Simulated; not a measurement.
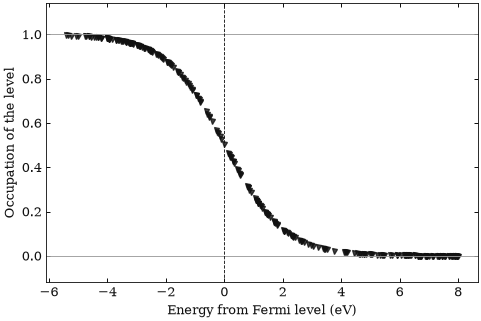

Occupations of the one-electron levels of the k mesh against their energy, from a run on Te, space group Pm-3m, 1 atom in the cell, with the program.

Question: Name the smearing function and its width.

Answer: Fermi-Dirac smearing with a width of 1 eV. The occupations stay between 0 and 1 and have long exponential tails; the slope at the Fermi level is 1/(4 × width).

Question: Is that width safe?

Answer: It is wide: energies, forces and moments pick up smearing errors, and small gaps get partly filled, so it should be reduced or extrapolated to zero width.

Time and hardware: the run behind this took 2.5 s on one thread of Arm Neoverse V2, with a peak memory of 0.31 GiB. The host was shared with other jobs. The program was a development build.
